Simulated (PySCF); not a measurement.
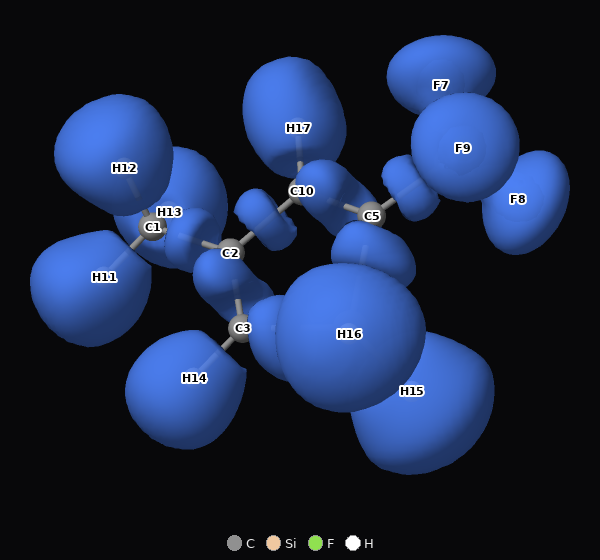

Figure. C6H7F3Si (SMILES CC1=C[SiH2]C(C(F)(F)F)=C1). Isosurface of the ELF at 0.75 (blue), seen at a tilt. Core shells and regions of very low density are left out.

Geometry: PBE0-D3(BJ)/def2-SVP.

These are results of PBE0/pcSseg-1, SCF density, gas phase, non-relativistic (PySCF 2.14.0), not measurements.

Input file:

```
{"job": {"kind": "nmr", "xc": "PBE0", "basis": "pcSseg-1"}, "charge": 0, "multiplicity": 1}
C     -2.648835     0.201200    -0.256773
C     -1.244381    -0.206424     0.050562
C     -0.869354    -1.320262     0.723072
Si     0.993863    -1.342808     0.835991
C      1.123376     0.281802    -0.105963
C      2.335911     1.050712    -0.485195
F      2.052872     2.180407    -1.144022
F      3.144514     0.325760    -1.269786
F      3.051124     1.390898     0.596780
C     -0.132055     0.668266    -0.402461
H     -3.376118    -0.518058     0.142099
H     -2.868932     1.193545     0.170680
H     -2.802108     0.285208    -1.345576
H     -1.603094    -2.031993     1.108090
H      1.645923    -2.479401     0.121056
H      1.534032    -1.260361     2.224788
H     -0.349152     1.589717    -0.954674
```

Run with:

```sh
OMP_NUM_THREADS=1 python probes_run.py task.json out
```

### Identify the bonds, lone pairs and shells in this picture.

The ELF exceeds this value in five regions between bonded C–C atoms (shared pairs), two regions between bonded C–Si atoms (shared pairs), seven regions around hydrogen nuclei and three regions on F in which the atom's valence shell and bonds are merged.

Values along some short contacts:
C–F (1.34 Å): the ELF peaks at about 0.85 between the atoms; a polar covalent bond. C–C (1.35 Å): the ELF peaks at about 0.95 between the atoms; localised, covalent bonding.

Time and hardware: the PBE0/pcSseg-1 NMR shielding run behind this (17 atoms in its input) took 89 s on one thread of Arm Neoverse N1, with a peak memory of 1 GiB. The host was shared, so the time is rough.
